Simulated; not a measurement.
# A thicker film of BaS (001) from two thinner ones

In a field along its normal an insulating film takes a dipole p. Written as a length, p/(ε₀AE), it should grow by 1 − 1/ε for each ångström added.

**Method.** Plane waves with PAW datasets (the program's set soft_2), PBE; rocksalt films relaxed at a bulk in-plane lattice constant near the measured one, then held in weak fields of both signs with a dipole correction (A is the cell's area, E the outer field).

```
    run  distance between the outer atoms (Å)  p/(ε₀AE) (Å)
3 units                                 6.344         8.130
5 units                                12.774        13.220
8 units                                22.439             ?
```

Q: Estimate the withheld value from the rows shown.

Two rows fix a line: slope = (13.220 − 8.130) / (12.774 − 6.344) = 0.7916, intercept 3.1081. That slope means ε = 1/(1 − 0.7916) = 4.80. At 22.439 it gives 0.7916 × 22.439 + 3.1081 = 20.871 Å, beyond the rows fitted. Rounding of the rows alone allows about ±0.004 Å there; two rows can't show whether the line holds.

The run itself gives 20.851 Å: a miss of −0.020 Å, or 0.1 % of the value. The length is met to within 1 %, though ε is more sensitive than the length: the two thickest films give ε = 4.75.

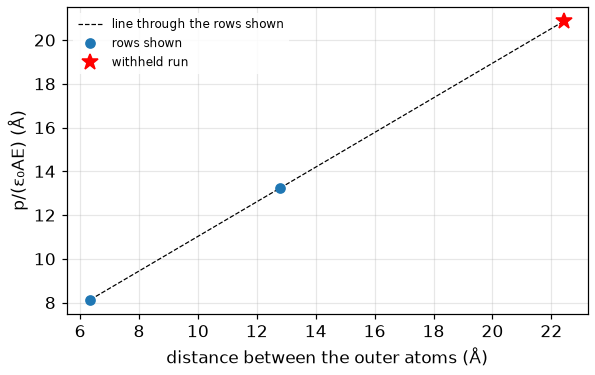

The fit and the withheld run.

**Limits.** This is the electronic response alone. A unit is one step of the cut along the normal (a plane, a pair of planes or a cell), and the layers relax along it, away from their bulk spacing where the functional's lattice constant differs from the one held.

Measured cost of this study's runs, whether or not they are used above (BaS), all on 4 threads of Arm Neoverse V2, shared host:

| run | level | atoms | k-mesh | cutoff | runs | wall time |
| --- | --- | --- | --- | --- | --- | --- |
| relaxation of atoms | PBE | 6 | 6×6×1 | 420 eV | 3 | 11 to 13 s each |
| SCF | PBE | 6 | 6×6×1 | 420 eV | 3 | 4 to 4.7 s each |
| relaxation of atoms | PBE | 10 | 6×6×1 | 420 eV | 3 | 25 s each |
| SCF | PBE | 10 | 6×6×1 | 420 eV | 3 | 9.7 to 11 s each |
| relaxation of atoms | PBE | 16 | 6×6×1 | 420 eV | 3 | 57 to 72 s each |
| SCF and DOS | PBE | 16 | 6×6×1 | 420 eV | 1 | 25 s |
| SCF | PBE | 16 | 6×6×1 | 420 eV | 2 | 28 s each |
| SCF and bands | PBE | 2 | 8×8×8 | 420 eV | 1 | 0.87 s |
| align-bands (post-processing) | PBE | 16 | – | – | 2 | 0.05 to 0.06 s each |
| SCF | HSE06 | 2 | 6×6×6 | 420 eV | 1 | 7.5 s |

[Logs are printed without paths, hosts, clocks, repeated set-up lines and the standing remarks that a program may print on its own settings, such as how far it seeks lower states.]
